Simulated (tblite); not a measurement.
**IPEA1-xTB run of C3H3OP (SMILES C=CP=C=O)**

Aim: the vertical ionisation energy of C3H3OP at IPEA1-xTB, from 2 runs. 

The calculation is run with tblite 0.8.0.

19 further runs of the same task are left out: 19 set aside as unsound or not needed.

**1. The molecule**

The species is C3H3OP (8 atoms), meant as a singlet with charge 0. SMILES: `C=CP=C=O`. The coordinates come from a GFN2-xTB relaxation. This is one conformer, not always the lowest.

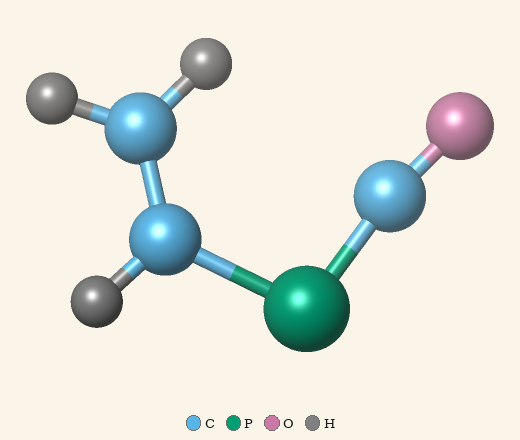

The structure, seen from a chosen angle (carbon blue, phosphorus teal, oxygen pink, hydrogen grey).

**2. Energy and forces at IPEA1-xTB**

calc.py

```python
import json
import numpy as np
from tblite.interface import Calculator

symbols = ["C", "C", "P", "C", "O", "H", "H", "H"]
numbers = np.array([6, 6, 15, 6, 8, 1, 1, 1])
positions = np.array([  # bohr
    [0.073643, -0.208323, 2.216932],
    [0.420048, -1.781218, 0.298803],
    [0.239447, -1.108400, -3.063567],
    [-0.484223, 1.913574, -2.966832],
    [-0.985492, 4.033658, -3.223363],
    [0.240052, -0.860468, 4.139483],
    [-0.383255, 1.759108, 1.965296],
    [0.879781, -3.747913, 0.633247],
])

xtb = Calculator("IPEA1-xTB", numbers, positions, charge=0, uhf=0)
xtb.set("verbosity", 0)
xtb.set("accuracy", 0.1)
xtb.add("spin-polarization", 1.0)
res = xtb.singlepoint()

print(f"Energy: {res.get('energy') * 27.211386:.8f} eV")
eps = np.atleast_2d(res.get("orbital-energies")) * 27.211386
occ = np.atleast_2d(res.get("orbital-occupations"))
filled = occ.sum(axis=0) if eps.shape[0] == 1 else occ[0]
homo = np.nonzero(filled > 0.5)[0].max()
print("  MO   occupation   energy/eV")
for i in range(max(0, homo - 4), min(eps.shape[1], homo + 5)):
    print(f"{i + 1:4d} {filled[i]:10.4f} {eps[0, i]:12.4f}")
mu = res.get("dipole") * 2.541746
print(f"Dipole moment: {np.linalg.norm(mu):.4f} D, components " + " ".join(f"{c:.4f}" for c in mu))
q = res.get("charges")
g = res.get("gradient")
print("atom     charge      dE/dx        dE/dy        dE/dz   (Eh/bohr)")
for i, s in enumerate(symbols):
    print(f"{s:<2}{i + 1:<3} {q[i]:9.4f} {g[i, 0]:12.7f} {g[i, 1]:12.7f} {g[i, 2]:12.7f}")
print(f"gradient norm {np.linalg.norm(g):.6f} Eh/bohr")
out = {k: np.asarray(res.get(k)).tolist() for k in ("energy", "gradient", "charges", "dipole", "orbital-energies", "orbital-occupations")}
out.update(symbols=symbols, positions=(positions * 0.529177210903).tolist())
json.dump(out, open("results.json", "w"))
```

Command:

```
$ python calc.py
```

Log:

```text
Energy: -436.65807946 eV
  MO   occupation   energy/eV
   9     1.0000     -14.9889
  10     1.0000     -13.7327
  11     1.0000     -12.7636
  12     1.0000     -12.3599
  13     1.0000     -10.5108
  14     0.0000      -8.0783
  15     0.0000      -7.0643
  16     0.0000      -6.7899
  17     0.0000      -5.4183
Dipole moment: 1.7543 D, components 0.1738 -0.6931 1.6022
atom     charge      dE/dx        dE/dy        dE/dz   (Eh/bohr)
C 1     -0.0579   -0.0003671    0.0020142    0.0053268
C 2     -0.0342   -0.0016226    0.0065087    0.0027718
P 3     -0.0716   -0.0036943    0.0158815   -0.0044539
C 4      0.1785    0.0124498   -0.0536948    0.0054870
O 5     -0.1649   -0.0079957    0.0345623   -0.0040169
H 6      0.0433    0.0001231   -0.0007531   -0.0050215
H 7      0.0506    0.0010085   -0.0043262   -0.0007166
H 8      0.0564    0.0000984   -0.0001926    0.0006232
gradient norm 0.068995 Eh/bohr
```

Run time: 0.33 s. Hardware: 1 thread of Intel Xeon at 2.50GHz (Skylake/Cascade Lake), shared host.

**3. The doublet cation**

script.py

```python
import json
import numpy as np
from ase import Atoms
from ase.units import Bohr
from tblite.ase import TBLite
from ase.units import kJ, mol as mol_
from ase.units import Debye

mol = Atoms(["C", "C", "P", "C", "O", "H", "H", "H"], positions=Bohr * np.array([
    [0.073643, -0.208323, 2.216932],
    [0.420048, -1.781218, 0.298803],
    [0.239447, -1.108400, -3.063567],
    [-0.484223, 1.913574, -2.966832],
    [-0.985492, 4.033658, -3.223363],
    [0.240052, -0.860468, 4.139483],
    [-0.383255, 1.759108, 1.965296],
    [0.879781, -3.747913, 0.633247],
]))
start = mol.get_positions()

mol.calc = TBLite(
    method="IPEA1-xTB",
    charge=1,
    multiplicity=2,
    accuracy=0.1,
    spin_polarization=1.0,
)
print(f"Potential energy: {mol.get_potential_energy() / (kJ / mol_):.6f} kJ/mol")
print(f"Dipole: {np.linalg.norm(mol.get_dipole_moment()) / Debye:.4f} D")
for a, q in zip(mol, mol.get_charges()):
    print(f"{a.symbol}{a.index + 1} {q:+.4f}")
print("Forces (eV/angstrom):")
for a, F in zip(mol, mol.get_forces()):
    print(f"{a.symbol:<2} {F[0]:11.6f} {F[1]:11.6f} {F[2]:11.6f}")
json.dump(dict(energy=mol.get_potential_energy(), forces=mol.get_forces().tolist(), dipole=mol.get_dipole_moment().tolist(), charges=mol.get_charges().tolist(),
               symbols=mol.get_chemical_symbols(), start=start.tolist(), final=mol.positions.tolist()), open("results.json", "w"))
```

Command:

```
$ python script.py
```

Log:

```text
------------------------------------------------------------
  cycle        total energy    energy error   density error
------------------------------------------------------------
      1     -15.30724372592  -1.5580492E+01   3.6347053E-01
      2     -15.14378746342   1.6345626E-01   2.4867194E-01
      3     -15.34372148206  -1.9993402E-01   2.1166091E-01
      4     -15.53566846129  -1.9194698E-01   4.5049311E-02
      5     -15.54878933978  -1.3120878E-02   2.9185415E-02
      6     -15.54610774727   2.6815925E-03   3.7710085E-02
      7     -15.55167925976  -5.5715125E-03   9.6759900E-03
      8     -15.55190653744  -2.2727769E-04   5.4026547E-03
      9     -15.55205147191  -1.4493447E-04   1.3838680E-03
     10     -15.55205652027  -5.0483638E-06   5.6089482E-04
     11     -15.55205710439  -5.8412030E-07   3.0878237E-04
     12     -15.55205750296  -3.9857026E-07   3.9509723E-05
     13     -15.55205750390  -9.4028429E-10   1.9733786E-05
     14     -15.55205750525  -1.3408901E-09   6.6906176E-06
     15     -15.55205750541  -1.6289903E-10   3.1830654E-06
     16     -15.55205750545  -4.5774939E-11   2.3257766E-07
------------------------------------------------------------

 total:                                   0.030 sec
Potential energy: -40831.921362 kJ/mol
Dipole: 1.9877 D
C1 +0.0346
C2 +0.0327
P3 +0.2296
C4 +0.2747
O5 +0.0244
H6 +0.1312
H7 +0.1240
H8 +0.1488
Forces (eV/angstrom):
C    -0.190115    0.808760    0.423387
C     0.239000   -1.057086   -1.365508
P     0.731246   -3.060199    0.867119
C    -1.929766    8.181347   -0.698587
O     1.168720   -4.974495    0.629796
H     0.013052   -0.041865    0.201975
H    -0.058294    0.258664    0.044578
H     0.026157   -0.115127   -0.102761
```

Wall time 0.45 s (1 thread of Intel Xeon at 2.50GHz (Skylake/Cascade Lake), shared host).

**4. Outcome**

Level: IPEA1-xTB.

```
                                          quantity         value
                      singlet C3H3OP: total energy  -16.04689 Eh
                     singlet C3H3OP: dipole moment        1.75 D
                       singlet C3H3OP: HOMO energy     -10.51 eV
                       singlet C3H3OP: LUMO energy      -8.08 eV
                     singlet C3H3OP: HOMO–LUMO gap       2.43 eV
          singlet C3H3OP: largest force on an atom    2.848 eV/Å
                      doublet cation: total energy  -15.55206 Eh
          doublet cation: largest force on an atom    8.435 eV/Å
vertical ionisation energy (to the doublet cation)     13.465 eV
```

In words: The vertical ionisation energy comes to 13.47 eV (311 kcal/mol). The largest force (singlet C3H3OP) is 2.85 eV/Å: the shape isn't a stationary point for this species at this level. No empirical shift is applied, and without it xTB methods put this difference several eV too high. Mulliken charges (singlet C3H3OP) run from -0.16 on O5 to +0.18 on C4. Mulliken charges (doublet cation) run from +0.02 on O5 to +0.27 on C4.
